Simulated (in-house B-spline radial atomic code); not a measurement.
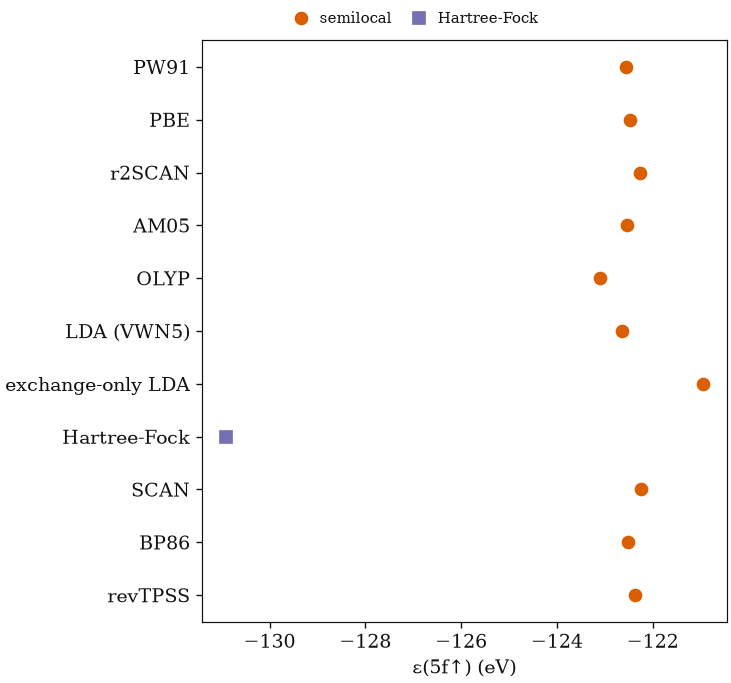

System: the plutonium ion Pu⁹⁺, configuration [Xe] 4f14 5d10 5f3 6s2 6p2 (high spin). All runs are scalar-relativistic, spin-polarised and spherical, computed with an in-house B-spline radial code (spin-free X2C). Hartree-Fock is the average over the configuration. The plot shows the eigenvalue (eV) of the 5f up orbital by 11 methods.

Q: How much do the methods differ, and in which order?

A: The deepest is Hartree-Fock (−130.9) and the shallowest exchange-only LDA (−121.0), a spread of 9.96 eV. In order (eV): Hartree-Fock (−130.9), OLYP (−123.1), LDA (VWN5) (−122.6), PW91 (−122.5), AM05 (−122.5), BP86 (−122.5), PBE (−122.5), revTPSS (−122.4), r2SCAN (−122.3), SCAN (−122.2), exchange-only LDA (−121.0). On the whole, exact exchange removes self-interaction and deepens occupied levels.

Run times: 11 timed runs behind this took 0.23 to 0.44 s of wall time each (median 0.25 s), on one thread (processor not recorded).
